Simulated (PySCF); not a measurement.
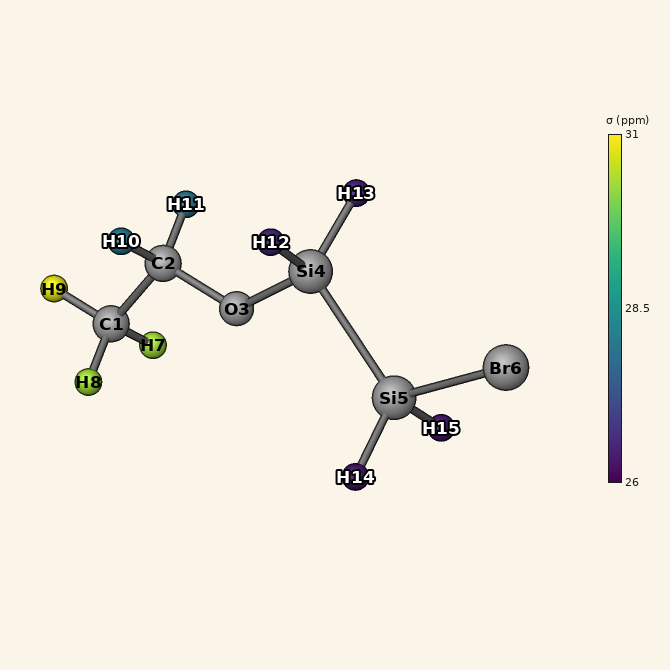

Atoms are coloured by their isotropic NMR shieldings (H only, the others grey). Computed geometry: GFN2-xTB optimisation. No frequency run is at hand to confirm it as a minimum. Method: GIAO PBE0/pcSseg-1 NMR shielding, non-relativistic, gas phase (PySCF 2.14.0).

Give the isotropic NMR shieldings of the H atoms atom by atom.

```csv
atom,σ (ppm)
H7,30.29
H8,30.29
H9,30.77
H10,27.98
H11,27.98
H12,26.52
H13,26.52
H14,26.32
H15,26.31
```

The geometry is semi-empirical. Around Br, Si such bond lengths and angles can be off by a tenth of an ångström or more and by several degrees, and values that hang on the shape move with them.

Cost: the PBE0/pcSseg-1 NMR shielding run behind this (15 atoms in its input) needed 30 s on one thread of Arm Neoverse V1, with a peak memory of 0.81 GiB. The host was shared with other jobs.
